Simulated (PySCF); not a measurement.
# NMR shielding calculation of C₅H₈Si

The run: NMR shielding calculation of C₅H₈Si, SMILES C#CC1([SiH3])CC1. Method and program: GIAO PBE0/pcSseg-1 NMR shielding, non-relativistic, gas phase (PySCF 2.14.0).

The geometry comes from this level: GFN2-xTB. Figures and captions count atoms from 1; the log counts them from 0 in places.

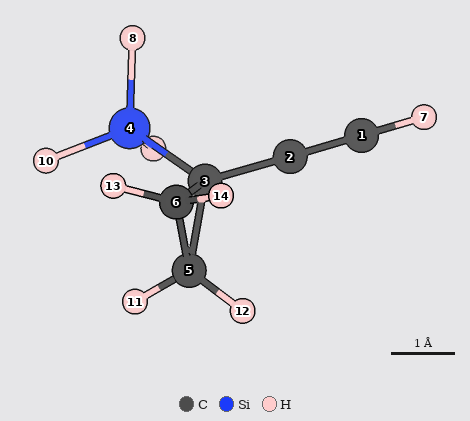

Fig. 1: The input geometry (ball-and-stick view, seen at a tilt; atoms are numbered from 1 in the order of the input). Bond lengths as drawn: C–C 1.20 to 1.51 Å, C–H 1.05 to 1.08 Å, C–Si 1.89 Å and H–Si 1.46 to 1.47 Å.

### Summary

```tsv
quantity	value
outcome	converged
total energy	−484.331420 hartree
HOMO	−7.30 eV
LUMO	0.56 eV
dipole moment	0.89 D
isotropic shielding, C	93.0 to 192.7 ppm
isotropic shielding, Si	401.9 ppm
isotropic shielding, H	27.4 to 31.0 ppm
hardware	1 CPU thread, shared host
wall time	48 s
peak memory	0.71 GiB
```

### Input file
```
{"job": {"kind": "nmr", "xc": "PBE0", "basis": "pcSseg-1"}, "charge": 0, "multiplicity": 1}
C      1.877745     1.530219    -1.147599
C      1.051859     0.835363    -0.625871
C      0.056684     0.016814    -0.012225
Si    -1.727774     0.429975    -0.493455
C      0.431801    -1.423704     0.253847
C      0.346947    -0.465756     1.391264
H      2.602246     2.136455    -1.602632
H     -2.017904     1.808834    -0.097796
H     -1.879957     0.258755    -1.939104
H     -2.601447    -0.502089     0.225577
H     -0.337401    -2.175539     0.153118
H      1.410352    -1.755477    -0.062083
H     -0.480978    -0.553405     2.079535
H      1.267149    -0.140917     1.855257
```

The first line tells a small driver script what to run in PySCF; the rest is the geometry in Å.

Launch command:
```bash
OMP_NUM_THREADS=1 python <driver script> task.json out
```

### Output
```
coarse grid: 12016 points
cycle   1  E = -484.2576468517  dE =  7.580e-01  |g| = 3.637e-01  |ddm| = 3.511e+00
cycle   2  E = -484.2648911759  dE = -7.244e-03  |g| = 3.283e-01  |ddm| = 8.384e-01
cycle   3  E = -484.2935920588  dE = -2.870e-02  |g| = 3.299e-02  |ddm| = 3.819e-01
cycle   4  E = -484.2937891919  dE = -1.971e-04  |g| = 1.670e-02  |ddm| = 4.830e-02
cycle   5  E = -484.2938463791  dE = -5.719e-05  |g| = 7.194e-03  |ddm| = 2.067e-02
cycle   6  E = -484.2938576969  dE = -1.132e-05  |g| = 3.209e-03  |ddm| = 7.593e-03
cycle   7  E = -484.2938601578  dE = -2.461e-06  |g| = 3.828e-04  |ddm| = 2.892e-03
final grid: 110944 points
cycle   8  E = -484.3314097183  dE = -3.004e-05  |g| = 6.101e-03  |ddm| = 3.994e-02
cycle   9  E = -484.3314039714  dE =  5.747e-06  |g| = 7.770e-03  |ddm| = 1.362e-02
cycle  10  E = -484.3314188447  dE = -1.487e-05  |g| = 1.930e-03  |ddm| = 7.952e-03
cycle  11  E = -484.3314197476  dE = -9.030e-07  |g| = 3.484e-04  |ddm| = 1.619e-03
cycle  12  E = -484.3314197745  dE = -2.682e-08  |g| = 1.038e-04  |ddm| = 4.227e-04
cycle  13  E = -484.3314197772  dE = -2.719e-09  |g| = 1.701e-05  |ddm| = 1.381e-04
cycle  14  E = -484.3314197773  dE = -6.651e-11  |g| = 4.207e-06  |ddm| = 2.646e-05
```

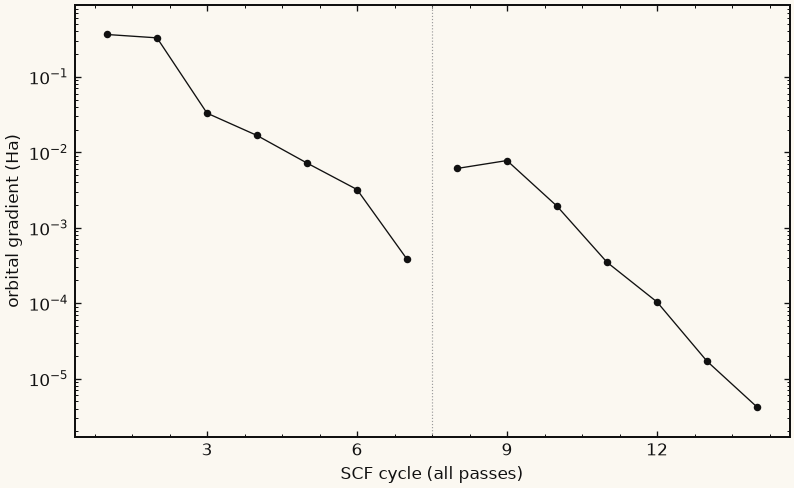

Fig. 2: Convergence of the self-consistent field: orbital gradient against the SCF cycle. The dotted line marks the change from a coarse to the final integration grid. The first 7 cycles use a coarse grid, the final grid takes over at cycle 8, and the field converges after 14 cycles in all.

```
converged SCF energy = -484.3314197773

GIAO shielding tensors (ppm)
atom      isotropic    diamagn.    paramagn.     s11        s22        s33       span
  0 C      119.150     259.298    -140.147     44.487     48.084    264.879    220.391
  1 C       92.963     253.537    -160.574     -9.383     -7.776    296.048    305.431
  2 C      192.706     253.880     -61.174    162.001    178.153    237.964     75.962
  3 Si     401.922     879.367    -477.445    366.317    378.106    461.343     95.026
  4 C      170.463     250.249     -79.786    134.368    175.011    202.010     67.642
  5 C      170.452     250.236     -79.784    134.304    175.022    202.031     67.727
  6 H       30.683      34.620      -3.938     24.875     25.085     42.087     17.212
  7 H       27.403      28.238      -0.834     23.908     25.441     32.862      8.954
  8 H       27.402      28.234      -0.833     23.907     25.439     32.859      8.953
  9 H       28.362      29.083      -0.721     24.406     26.624     34.058      9.652
 10 H       31.014      30.857       0.158     24.859     28.000     40.183     15.325
 11 H       30.717      30.404       0.314     25.180     27.708     39.264     14.083
 12 H       31.016      30.860       0.156     24.862     28.003     40.184     15.322
 13 H       30.717      30.403       0.314     25.179     27.710     39.262     14.083
```

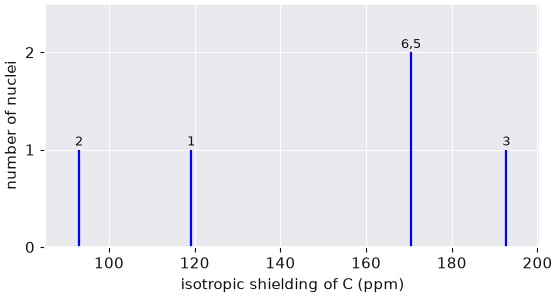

Fig. 3: Isotropic shieldings of the carbon nuclei in this fixed geometry, labelled by atom number; shielding grows to the right, so chemical shift grows to the left. The least shielded is C2 (93.0 ppm), the most shielded C3 (192.7 ppm).

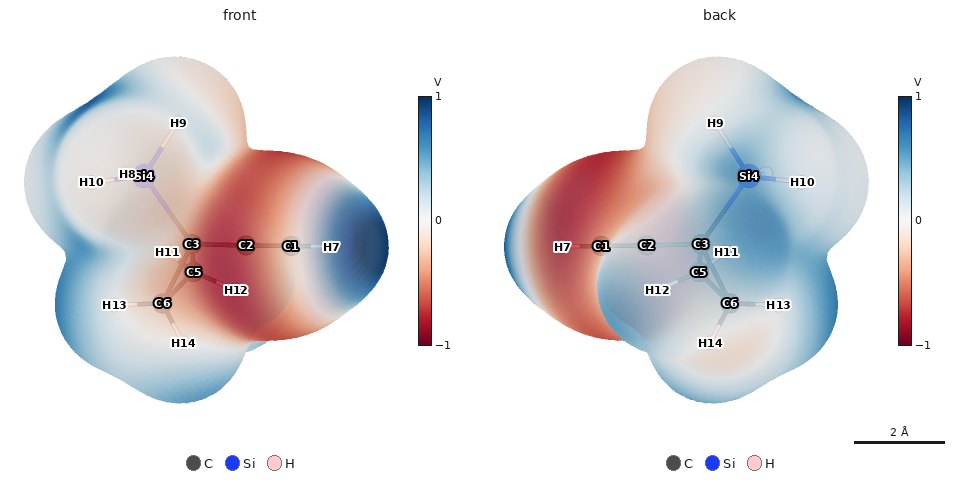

Fig. 4: The electrostatic potential painted on the density surface at 0.001 e/bohr³, seen at a tilt and from behind; the colour scale runs from red (negative) to blue (positive).

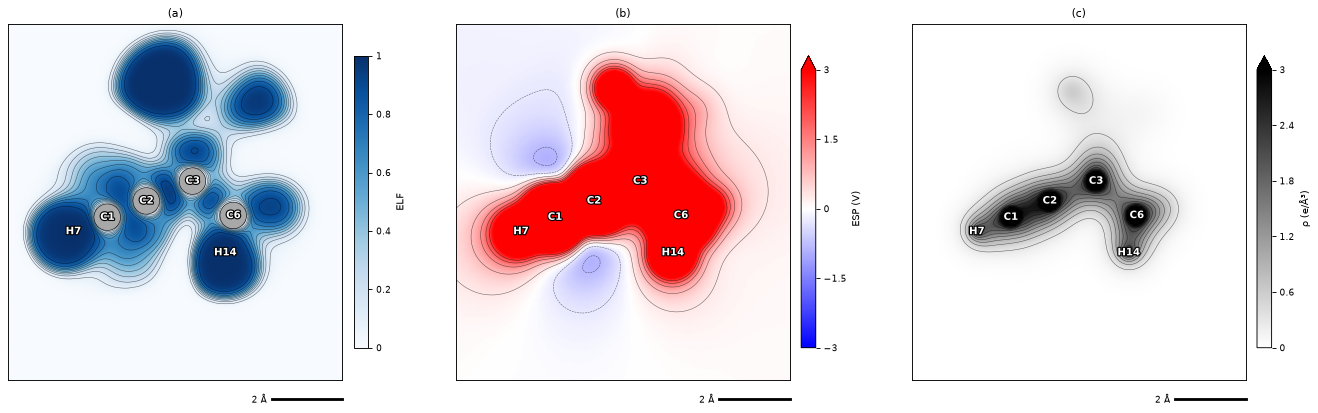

Fig. 5: (a) electron localisation function; (b) molecular electrostatic potential; (c) electron density on the plane of atoms C3, C6 and H14. Grey discs, where drawn, cover atomic cores. Atoms in the plane: C and H. C–C (1.20 Å): ρ at the midpoint is about 2.7 e/Å³; the ELF peaks at about 0.85 between the atoms; a double or triple bond.

Hardware: one thread of AMD EPYC 7571. The machine was shared with other jobs.
